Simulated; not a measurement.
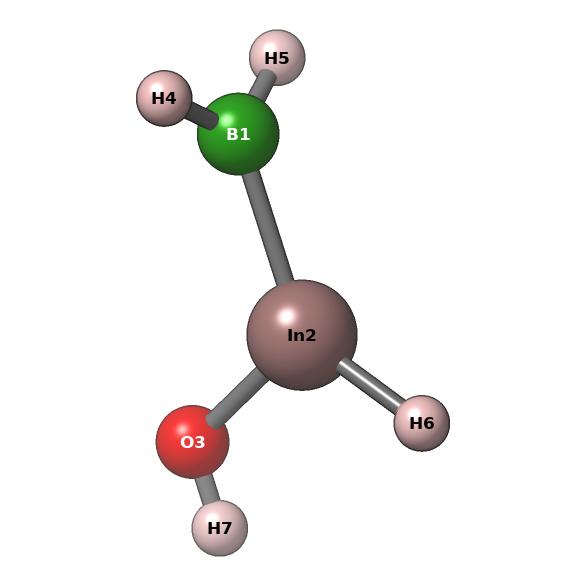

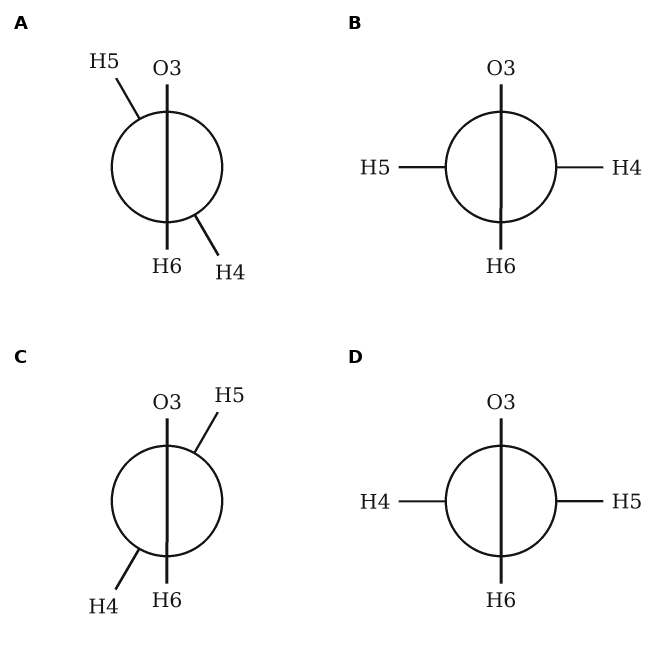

Distant atoms are faded towards the background colour. Bonds that would overlap in a projection are set slightly apart. The geometry was computed by an optimisation with PBE0-D4/def2-TZVP. No frequency run is at hand to confirm it as a minimum.

Q: Which Newman projection shows the view along In2–B1, with In2 in front?

A: B. The torsion angle O3–In2–B1–H4 is 90°, about perpendicular.

Time and hardware: the PBE0-D4/def2-TZVP relaxation behind this (7 atoms in its input) took 20 s (wall time) on 2 threads of Intel Xeon 6975P-C. The host was shared, so the time is rough. The program was a development build.
